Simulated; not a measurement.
# Se on Al(100), ontop start, 2x2 cell: work function, bands and core levels, part 2 of 5

Wanted: core-level shifts and unfolded surface bands for Se on Al(100), ontop start, 2x2 cell.

DFT, PBE, plane-wave PAW, default files, scalar-relativistic.

So far, work function, upper face (eV): step 2 (the clean face) 4.27.

## Step 3: Relaxing the atoms

System of this step: Al20Se. The cell holds 21 atoms: 1 Se and 20 Al. Cell: a = 5.713 Å, b = 5.713 Å, c = 25.430 Å, α = 90.0°, β = 90.0°, γ = 90.0°. It derives from Al. How the cell was made: adsorbate; added: Se; site: ontop; coverage 0.25 monolayer; cell: 2x2; on one face. Regions: ad, 1 atom (1 Se); L1, 4 atoms (4 Al); L2, 4 atoms (4 Al); L3, 4 atoms (4 Al); rest, 8 atoms (8 Al). Vacuum lies along c.

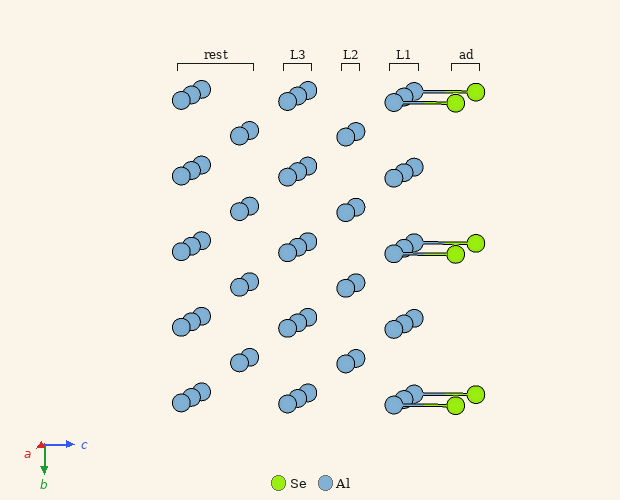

The cell of this step (selenium green, aluminium light blue). 1×2×1 cells are drawn. Some periodic images of atoms are drawn too.

The cut or typed positions aren't at rest, and spectra shift with geometry, so the relaxation comes first. 12 atoms are held to stand for the bulk. A dipole correction cancels the field between unlike faces.

The input, input.yaml:

```yaml
crystal:
  lattice:
    - [5.713422792, 0.0, 0.0]
    - [0.0, 5.713422792, 0.0]
    - [0.0, 0.0, 25.43]
  atoms:
    - { symbol: Se, position: [0.001749063, 0.0, 0.705072749] }
    - { symbol: Al, position: [0.0, 0.0, 0.61266221] }
    - { symbol: Al, position: [0.5, 0.0, 0.61266221] }
    - { symbol: Al, position: [0.0, 0.5, 0.61266221] }
    - { symbol: Al, position: [0.5, 0.5, 0.61266221] }
    - { symbol: Al, position: [0.25, 0.25, 0.53322847] }
    - { symbol: Al, position: [0.75, 0.25, 0.53322847] }
    - { symbol: Al, position: [0.25, 0.75, 0.53322847] }
    - { symbol: Al, position: [0.75, 0.75, 0.53322847] }
    - { symbol: Al, position: [0.0, 0.0, 0.453794731] }
    - { symbol: Al, position: [0.5, 0.0, 0.453794731] }
    - { symbol: Al, position: [0.0, 0.5, 0.453794731] }
    - { symbol: Al, position: [0.5, 0.5, 0.453794731] }
    - { symbol: Al, position: [0.25, 0.25, 0.374360991] }
    - { symbol: Al, position: [0.75, 0.25, 0.374360991] }
    - { symbol: Al, position: [0.25, 0.75, 0.374360991] }
    - { symbol: Al, position: [0.75, 0.75, 0.374360991] }
    - { symbol: Al, position: [0.0, 0.0, 0.294927251] }
    - { symbol: Al, position: [0.5, 0.0, 0.294927251] }
    - { symbol: Al, position: [0.0, 0.5, 0.294927251] }
    - { symbol: Al, position: [0.5, 0.5, 0.294927251] }
kpoints:
  mp_grid: { grid: [6, 6, 1] }
scf:
  occupations: { method: fermi_dirac, width: 0.05 }
  n_extra_bands: 16
hamiltonian:
  xc: pbe
  pseudopotentials: { kind: paw }
output:
  forces: true
  write_potential: true
  volumetric_format: []
efield:
  axis: 3
  dipole_correction: true
relax:
  f_tol: 0.03
  max_steps: 45
  constraints: [{ sites: [9, 10, 11, 12, 13, 14, 15, 16, 17, 18, 19, 20] }]
```

Run with:

```bash
$ dft run input.yaml --threads 4 --pin off --max-ram 12288MiB --backend cpu --events-out ev --progress --plain --runs-dir out
```

Numbers of over 12 decimals in the logs are rounded to 6 here.

The program printed:

```text
[...]
Crystal: 21 atoms, lattice volume = 830.117 Å³
Basis set: ecut = 420 eV, 16329 PW (Γ), exchange–correlation on 80×80×360 points (8 copies of the dense FFT grid, shifted against one another)
Bands: 54, of which v1, the nominal top of the filled ones, is band 38 counted from 1 (37 counted from 0)
Symmetry: 2 space group operations
[...]
k-points: 16 of 36 (time reversal used)
[...]
SCF iter   1: F=—  HF=-16215.707044 eV  |F-HF|=—  |Δ(HF+E_count)|=         —  Δρ=3.46e-3  dr2=1.83e0  ethr=1.77e-3  p=-0.259 e·Å  D=-5.65e-2 V/Å  ΔV_dip=1.44 eV  dr2_dipole=1.07e0  V_vac-E_F(+/−)=5.57/4.14 eV  ⟨swp⟩=7.8  Hψ=4642  notcnv=0  defer=28
[...]
SCF iter   6: F=-16215.650227 eV  HF=-16215.650228 eV  |F-HF|=1.10e-6  |Δ(HF+E_count)|=   2.17e-6  Δρ=1.08e-5  dr2=2.78e-6  ethr=2.96e-8  p=-0.215 e·Å  D=-4.69e-2 V/Å  ΔV_dip=1.19 eV  dr2_dipole=1.43e-8  V_vac-E_F(+/−)=5.51/4.32 eV  ⟨swp⟩=15.2  Hψ=9396  notcnv=0
SCF 1 converged in 6 iterations: F = -16215.650227 eV  dr2 = 2.78e-6
[...]
relax step   1: F+E_penalty+E_count = -16215.65022717 eV  Δ(F+E_penalty+E_count) = +0.000e0 eV  max|allowed force component| = 1.266e0 eV/Å  Δτ_max = 0.0000 Å  (6 SCF iters, dr2 threshold 2.25e-5 eV, accepted)
[...]
SCF iter   5: F=-16215.849374 eV  HF=-16215.849384 eV  |F-HF|=9.58e-6  |Δ(HF+E_count)|=   7.74e-5  Δρ=3.28e-5  dr2=2.26e-5  ethr=1.32e-7  p=-0.172 e·Å  D=-3.74e-2 V/Å  ΔV_dip=0.95 eV  dr2_dipole=1.19e-6  V_vac-E_F(+/−)=5.27/4.32 eV  ⟨swp⟩=12.9  Hψ=9014  notcnv=0
SCF 2 converged in 5 iterations: F = -16215.849374 eV  dr2 = 2.26e-5
  Residual-converged pass: ⟨swp⟩=1.0  Hψ=928  notcnv=0  max |occ|·‖R‖ = 7.0e-9 eV (tolerance 1.0e-8 eV)  dr2=2.26e-5  dr2_onsite=3.65e-7  max |Δocc| = 9.0e-11
relax step   2: F+E_penalty+E_count = -16215.84937424 eV  Δ(F+E_penalty+E_count) = -1.991e-1 eV  max|allowed force component| = 3.526e-1 eV/Å  Δτ_max = 0.1947 Å  (5 SCF iters, dr2 threshold 1.00e-4 eV, accepted)
[...]
SCF iter   6: F=-16215.957516 eV  HF=-16215.957517 eV  |F-HF|=4.90e-7  |Δ(HF+E_count)|=   3.37e-6  Δρ=8.07e-6  dr2=1.22e-6  ethr=1.02e-8  p=-0.129 e·Å  D=-2.82e-2 V/Å  ΔV_dip=0.72 eV  dr2_dipole=4.82e-8  V_vac-E_F(+/−)=5.04/4.32 eV  ⟨swp⟩=13.3  Hψ=8690  notcnv=0
SCF 3 converged in 6 iterations: F = -16215.957516 eV  dr2 = 1.22e-6
relax step   3: F+E_penalty+E_count = -16215.95751634 eV  Δ(F+E_penalty+E_count) = -1.081e-1 eV  max|allowed force component| = 3.435e-1 eV/Å  Δτ_max = 0.1950 Å  (6 SCF iters, dr2 threshold 7.77e-6 eV, accepted)
[... from here on, the SCF cycles and remarks between the steps are left out ...]
relax step   4: F+E_penalty+E_count = -16215.97563598 eV  Δ(F+E_penalty+E_count) = -1.812e-2 eV  max|allowed force component| = 3.122e-1 eV/Å  Δτ_max = 0.1454 Å  (6 SCF iters, dr2 threshold 9.15e-6 eV, accepted)
relax step   5: F+E_penalty+E_count = -16216.05130415 eV  Δ(F+E_penalty+E_count) = -7.567e-2 eV  max|allowed force component| = 4.266e-1 eV/Å  Δτ_max = 0.2000 Å  (5 SCF iters, dr2 threshold 8.06e-5 eV, accepted)
relax step   6: F+E_penalty+E_count = -16216.18514414 eV  Δ(F+E_penalty+E_count) = -1.338e-1 eV  max|allowed force component| = 4.479e-1 eV/Å  Δτ_max = 0.1932 Å  (5 SCF iters, dr2 threshold 1.00e-4 eV, accepted)
relax step   7: F+E_penalty+E_count = -16216.32504659 eV  Δ(F+E_penalty+E_count) = -1.399e-1 eV  max|allowed force component| = 3.622e-1 eV/Å  Δτ_max = 0.1941 Å  (6 SCF iters, dr2 threshold 1.00e-4 eV, accepted)
relax step   8: F+E_penalty+E_count = -16216.44957581 eV  Δ(F+E_penalty+E_count) = -1.245e-1 eV  max|allowed force component| = 4.214e-1 eV/Å  Δτ_max = 0.1950 Å  (5 SCF iters, dr2 threshold 8.58e-5 eV, accepted)
relax step   9: F+E_penalty+E_count = -16216.51120706 eV  Δ(F+E_penalty+E_count) = -6.163e-2 eV  max|allowed force component| = 2.126e-1 eV/Å  Δτ_max = 0.1933 Å  (5 SCF iters, dr2 threshold 1.00e-4 eV, accepted)
relax step  10: F+E_penalty+E_count = -16216.53030310 eV  Δ(F+E_penalty+E_count) = -1.910e-2 eV  max|allowed force component| = 3.815e-2 eV/Å  Δτ_max = 0.1276 Å  (5 SCF iters, dr2 threshold 1.15e-5 eV, accepted)
relax step  11: F+E_penalty+E_count = -16216.53568415 eV  Δ(F+E_penalty+E_count) = -5.381e-3 eV  max|allowed force component| = 1.171e-1 eV/Å  Δτ_max = 0.1466 Å  (8 SCF iters, accepted)
relax step  12: F+E_penalty+E_count = -16216.53646661 eV  Δ(F+E_penalty+E_count) = -7.825e-4 eV  max|allowed force component| = 8.320e-2 eV/Å  Δτ_max = 0.1666 Å  (8 SCF iters, accepted)
relax step  13: F+E_penalty+E_count = -16216.53867842 eV  Δ(F+E_penalty+E_count) = -2.212e-3 eV  max|allowed force component| = 1.677e-2 eV/Å  Δτ_max = 0.0372 Å  (5 SCF iters, dr2 threshold 3.50e-6 eV, accepted)
[...]
SCF iter   3: F=-16216.538679 eV  HF=-16216.538679 eV  |F-HF|=9.80e-9  |Δ(HF+E_count)|=   1.49e-8  Δρ=1.23e-6  dr2=2.80e-8  ethr=1.32e-10  p=-0.097 e·Å  D=-2.12e-2 V/Å  ΔV_dip=0.54 eV  dr2_dipole=4.74e-12  V_vac-E_F(+/−)=4.86/4.32 eV  ⟨swp⟩=9.9  Hψ=6862  notcnv=0
SCF 14 converged in 3 iterations: F = -16216.538679 eV  dr2 = 2.80e-8
relax step  14: F+E_penalty+E_count = -16216.53867870 eV  Δ(F+E_penalty+E_count) = -2.726e-7 eV  max|allowed force component| = 1.672e-2 eV/Å  Δτ_max = 0.0000 Å  (3 SCF iters, accepted)
NSCF: frozen V_eff on 16 k-points
[...]
WARN: The output density's exchange-correlation potential varies sharply where the density is thin. Do not read a vacuum level from v_tot or v_xc, or from such a field of the output density. On a cell that repeats whose density bears no net charge and no dipole along the vacuum's axis use v_es (v_loc + v_h of the components); under efield.dipole_correction with no amplitude use v_es + v_field, which holds any externa [...]
SCF converged after 3 iterations
Free energy (F): -16216.538679 eV
[...]
Internal energy: -16216.456922 eV  (E = F + TS)
E sigma→0 (E₀):  -16216.497801 eV
Entropy (-TS):   -0.081756 eV (-3.893 meV/atom)
Fermi energy:    0.782378 eV
Dipole field:    D = -0.021196 V/Å  (p = -0.097237 e·Å, saw-weighted, corrected)
Work function:   Φ+ = 4.8630 eV   Φ− = 4.3240 eV
[...]
--- Forces (eV/Å), atoms counted from 1 ---
  atom   1  Se     0.00490876     0.00000000     0.00280919
  atom   2  Al    -0.00181282     0.00000000    -0.00983650
  atom   3  Al    -0.00099363     0.00000000    -0.00021781
  atom   4  Al    -0.00139255     0.00000000    -0.00847661
  atom   5  Al    -0.00089328     0.00000000    -0.00942504
  atom   6  Al     0.00363190    -0.00698969     0.01672257
  atom   7  Al    -0.00455099    -0.00303493     0.00950079
  atom   8  Al     0.00363190     0.00698969     0.01672257
  atom   9  Al    -0.00455099     0.00303493     0.00950079
  atom  10  Al     0.11002351     0.00000000    -0.03934580
  atom  11  Al    -0.10599202     0.00000000    -0.03606538
  atom  12  Al     0.05160800     0.00000000    -0.00681855
  atom  13  Al    -0.05265194     0.00000000    -0.00587988
  atom  14  Al    -0.00091746    -0.08381628     0.13210474
  atom  15  Al    -0.00003197    -0.04488908     0.13975442
  atom  16  Al    -0.00091746     0.08381628     0.13210474
  atom  17  Al    -0.00003197     0.04488908     0.13975442
  atom  18  Al    -0.00966843     0.00000000    -0.12853950
  atom  19  Al     0.01006171     0.00000000    -0.12849913
  atom  20  Al     0.06925174     0.00000000    -0.11290571
  atom  21  Al    -0.06871928     0.00000000    -0.11294966
  max |Σ_I F_I| component: 1.47e-5 eV/Å
--- Band table (eV; the first three rows and the last of 16) ---
  k-point 0: bands = [... 34 lower, -0.4582, -0.3383, -0.1902, 0.2827, 0.4231, 0.5439, 0.7440, 1.1247, ... 12 higher]
  k-point 1: bands = [... 34 lower, -0.2179, -0.1893, 0.4318, 0.5613, 0.6564, 0.6974, 1.2468, 1.2887, ... 12 higher]
  k-point 2: bands = [... 34 lower, -0.4002, 0.0177, 0.5060, 0.6000, 0.6712, 1.4778, 1.7087, 1.9382, ... 12 higher]
  k-point 15: bands = [... 34 lower, 1.0652, 1.0910, 1.1213, 1.1590, 1.4033, 1.4678, 1.7252, 1.7317, ... 12 higher]
--- Relaxed structure (14 steps of the walk, 14 accepted, 0 SCFs on fresh bases) ---
  F+E_penalty+E_count = -16216.53867870 eV   max|allowed force component| = 1.672e-2 eV/Å
  atoms:
    - { symbol: Se, position: [0.247842, 0.0, 0.687264] }
    - { symbol: Al, position: [-0.013558, 0.0, 0.613428] }
    - { symbol: Al, position: [0.510682, 0.0, 0.613486] }
    - { symbol: Al, position: [-0.00350455, 0.500000, 0.613402] }
    - { symbol: Al, position: [0.506015, 0.500000, 0.613346] }
    - { symbol: Al, position: [0.250052, 0.246389, 0.533850] }
    - { symbol: Al, position: [0.750292, 0.252762, 0.532313] }
    - { symbol: Al, position: [0.250052, 0.753611, 0.533850] }
    - { symbol: Al, position: [0.750292, 0.747238, 0.532313] }
    - { symbol: Al, position: [0.0, 0.0, 0.453794731] }
    - { symbol: Al, position: [0.500000, 0.0, 0.453794731] }
    - { symbol: Al, position: [0.0, 0.500000, 0.453794731] }
    - { symbol: Al, position: [0.500000, 0.500000, 0.453794731] }
    - { symbol: Al, position: [0.250000, 0.250000, 0.374361] }
    - { symbol: Al, position: [0.75, 0.250000, 0.374361] }
    - { symbol: Al, position: [0.250000, 0.75, 0.374361] }
    - { symbol: Al, position: [0.75, 0.75, 0.374361] }
    - { symbol: Al, position: [0.0, 0.0, 0.294927251] }
    - { symbol: Al, position: [0.500000, 0.0, 0.294927251] }
    - { symbol: Al, position: [0.0, 0.500000, 0.294927251] }
    - { symbol: Al, position: [0.500000, 0.500000, 0.294927251] }
```

Wall time 3.6 min (4 threads of Arm Neoverse V1, shared host); peak memory 1.6 GiB.

Step by step:

```csv
step,energy less that of the first step (eV),largest force component (eV/Å)
1,0.0000,1.2662
2,-0.1991,0.3526
3,-0.3073,0.3435
4,-0.3254,0.3122
5,-0.4011,0.4266
6,-0.5349,0.4479
7,-0.6748,0.3622
8,-0.7993,0.4214
9,-0.8610,0.2126
10,-0.8801,0.0382
11,-0.8855,0.1171
12,-0.8862,0.0832
13,-0.8885,0.0168
14,-0.8885,0.0167
```

The run keeps the 2 symmetry operations that it works with, so distortions that break them were not tested.

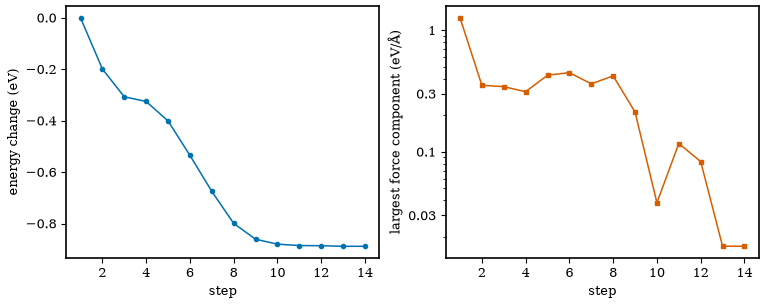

Energy and largest force along the relaxation.

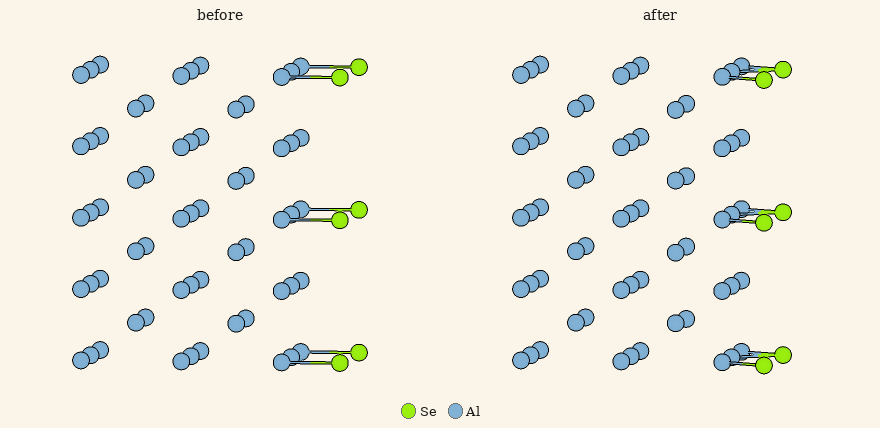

Before and after, at one scale.

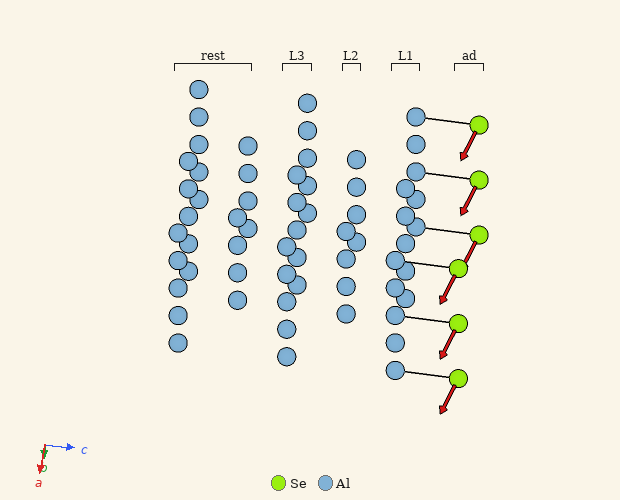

Displacements in the relaxation, scaled; the longest in the cell stands for 1.48 Å. 1×2×1 cells are drawn. Some periodic images of atoms are drawn too.

The atoms that moved most (Å):

```csv
atom,dx,dy,dz,length
Se1,1.406,0.000,-0.453,1.477
Al2,-0.077,0.000,0.019,0.080
Al3,0.061,0.000,0.021,0.065
Al5,0.034,0.000,0.017,0.039
Al7,0.002,0.016,-0.023,0.028
Al9,0.002,-0.016,-0.023,0.028
Al4,-0.020,0.000,0.019,0.027
Al8,0.000,0.021,0.016,0.026
```

Numbers from this step:

```yaml
free_energy: -16216.5387 eV
energy_at_zero_smearing: -16216.4978 eV
smearing_term_ts: 0.08176 eV
fermi_energy: 0.7824 eV
symmetry_operations: 2
work_function_upper_face: 4.863 eV
work_function_lower_face: 4.324 eV
```

The relaxation ends 42 meV an atom lower, with a largest force component of 0.017 eV/Å on the free atoms. Between step 2 and this run (21 atoms) the value for the work function, upper face moves from 4.27 eV to 4.86 eV (+14 %).

(Part 2 of 5 ends here.)

[Logs are printed without paths, hosts, clocks, repeated set-up lines and the standing remarks that a program may print on its own settings, such as how far it seeks lower states.]

[Hosts, paths, dates, database ids (printed as entryN), source tags and the programs' standing remarks are cut or masked in the printed files.]

[Maps of the electrostatic potential energy from the program leave out the sawtooth potential of an applied field or a dipole correction, so their vacuum need not be flat; work functions include it.]
